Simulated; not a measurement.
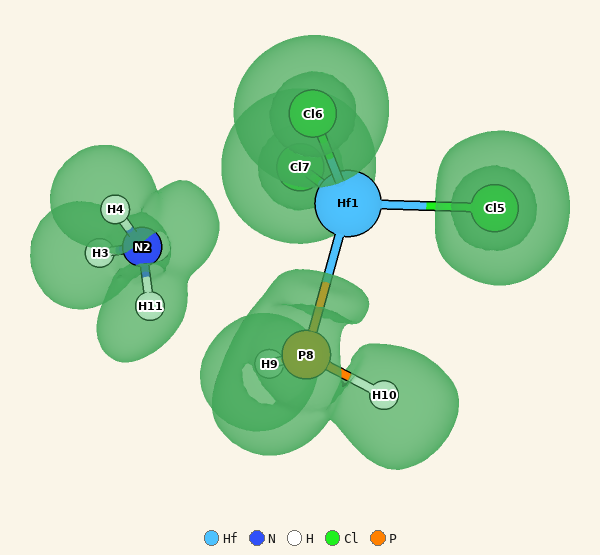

The picture shows: Cl$_{3}$H$_{2}$HfP···NH$_{3}$. Isosurface of the electron localisation function at 0.75 (green), seen across its widest extent. Core shells and regions of very low density are left out.

Core potentials replace the inner electrons of Hf; not at a stationary point (largest force 0.7 eV/Å).

Level of theory: RKS PBE-D4/def2-SVP.

The calculation's input:

```
crystal:
  periodic: [false, false, false]
  atoms:
    - { symbol: Hf, position_ang: [0.0, 0.0, 0.0] }
    - { symbol: "N", position_ang: [0.0, 0.0, 2.56] }
    - { symbol: H, position_ang: [-0.877, -0.2713, 3.09] }
    - { symbol: H, position_ang: [0.877, 0.2713, 3.09] }
    - { symbol: Cl, position_ang: [2.3764, 0.0, -0.8392] }
    - { symbol: Cl, position_ang: [-1.1869, 2.0563, -0.8392] }
    - { symbol: Cl, position_ang: [-1.1869, -2.0563, -0.8392] }
    - { symbol: P, position_ang: [1.4979, -2.2747, 0.905] }
    - { symbol: H, position_ang: [0.7017, -3.4444, 0.7861] }
    - { symbol: H, position_ang: [2.6682, -2.4171, 0.1133] }
    - { symbol: H, position_ang: [0.7719, -1.1722, 2.2336] }
basis:
  gaussian: { orbitals: def2-SVP }
hamiltonian:
  xc: pbe
  dispersion: d4
relax:
  f_tol: 0.15
  max_steps: 25
  restrain:
    - { distance: [0, 7], at: 2.57, k: 30.0 }
    - { distance: [10, 1], at: 1.06, k: 30.0 }
    - { distance: [0, 1], at: 3.41, k: 30.0 }
    - { distance: [10, 7], at: 2.62, k: 30.0 }
output:
  orbitals: {}
```

Run with:

```sh
dft run input.yaml --threads 4 --pin off --max-ram 5120MiB --backend cpu --events-out ev --progress --plain --runs-dir out
```

The fields are those of the run's last geometry, not of the input's.

> Identify the bonds, lone pairs and shells in this picture.

The surface consists of three regions wrapped around Cl (the valence shell of each), one joined region spread over several atoms (H, N), in which their bonds and any lone pairs are merged and one joined region spread over several atoms (H, P), in which their bonds and any lone pairs are merged.

Values along some short contacts:
Hf1···N2 (3.39 Å): the ELF dips to about 0 between them. Hf–Cl (2.34 Å): the ELF peaks at about 0.85 in the valence shell of Cl, 0.8 Å from its nucleus, and is about 0.35 at the midpoint.

Cost: the PBE-D4/def2-SVP relaxation behind this (11 atoms in its input) needed 53 s on 4 threads of Arm Neoverse V2, with a peak memory of 0.21 GiB. The host was shared with other jobs. The program was a development build.
